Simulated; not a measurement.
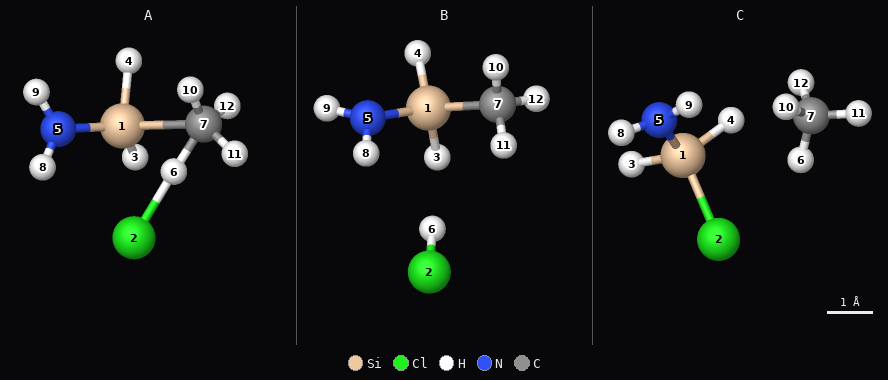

Three geometries of CH8ClNSi: a saddle point and the two minima that it joins, in shuffled order. Style: ball-and-stick. Shown at a tilt. Sticks join atoms that are closer than about 1.2 times the sum of their covalent radii (a little more with hydrogen).

Stationary points at PBE0-D4/def2-TZVP, single-point energies with CCSD(T)/CBS, wB97X-V, CCSD(T), r2SCAN0-D4 (def2-TZVPP where no basis is named). The energies are electronic, without zero-point or thermal terms, and both ends are the minima reached downhill from the saddle, with any fragments still in contact. CCSD(T)/CBS stands for a frozen-core estimate: MP2 correlation extrapolated from def2-TZVPP and def2-QZVPP, CCSD(T) minus MP2 from the smaller set.

**Which frame is the transition state, what reaction does it lead through, and what barrier is to be expected?**

Frame A is the saddle point. Counted by bonded pieces, C holds CH₄ + SiH₄NCl and B holds CH₇NSi + HCl. From C over the saddle to B, bonds form: Si1–C7 (3.97 → 2.12 → 1.86 Å), Cl2–H6 (3.19 → 1.74 → 1.29 Å). Bonds break: Si1–Cl2 (2.07 → 2.68 → 3.74 Å), H6–C7 (1.09 → 1.26 → 3.40 Å). The saddle has one imaginary mode, 529i cm⁻¹. With CCSD(T)/CBS the barrier is 254.0 kJ/mol from C and 141.8 kJ/mol from B, and B lies 112.3 kJ/mol above C.

```csv
level,barrier from C (kJ/mol),barrier from B (kJ/mol),B less C (kJ/mol)
CCSD(T)/CBS,254.0,141.8,112.3
wB97X-V,254.9,143.5,111.5
CCSD(T),259.8,150.8,109.0
r2SCAN0-D4,242.6,129.9,112.7
```

Against CCSD(T)/CBS, wB97X-V comes closest on the barrier from C (+0.9 kJ/mol) and r2SCAN0-D4 misses most (−11.4 kJ/mol).

Limits of the set-up: the start holds two separate molecules, 2.6 Å apart at their closest, whose relative position is a soft coordinate.

Wall time of the runs with 12 atoms in the input, where recorded: r2SCAN0-D4/def2-TZVPP (3 runs), 3.5 to 3.8 s each; wB97X-V/def2-TZVPP (3 runs), 6 s each; CCSD(T)/def2-TZVPP (3 runs), 1.7 min each; PBE0-D4/def2-TZVP vibrational analysis (3 runs), 1.7 to 1.9 min each. They ran on 4 threads of Arm Neoverse V2. Launch command: `dft run in.yaml --threads 4 --pin off --events-out ev --progress --plain --max-ram 9574MiB`. Each time covers all that its run computed. The hosts were shared with other jobs. The program was a development build.
